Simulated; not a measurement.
# Electrostatic potential of nine layers of HfO₂(110)

A slab of nine layers of HfO₂(110) between vacuum on both sides (PBEsol, 8 × 6 k-points in the plane). The curve is the electrostatic potential energy of an electron, averaged over planes parallel to the surface; zero is the valence edge.

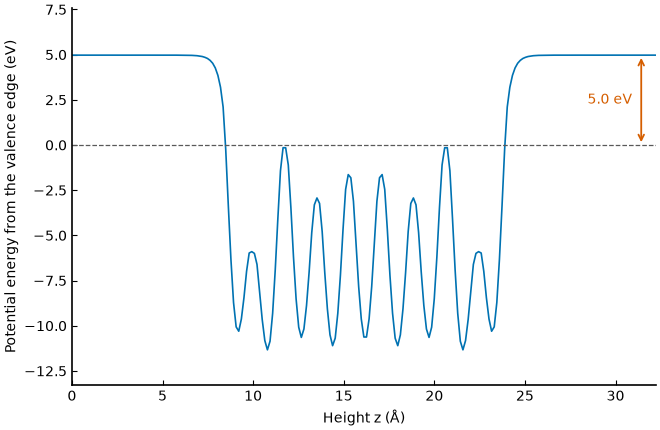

Away from the slab the potential is flat, and its height above the valence edge is the ionisation energy: 5.0 eV on both faces. Near the atoms the curve depends on how their cores are smoothed; only its flat parts count here. PBEsol puts the valence edge too high as a rule, so measured ionisation energies tend to be larger.

Unless a measurement is named, the values are calculated.

Measured cost: 18 min on 4 threads of Arm Neoverse V1, shared host (relaxation of atoms and DOS, PBEsol, HfO2, 27 atoms, k-mesh 8×6×1, cutoff 420 eV).
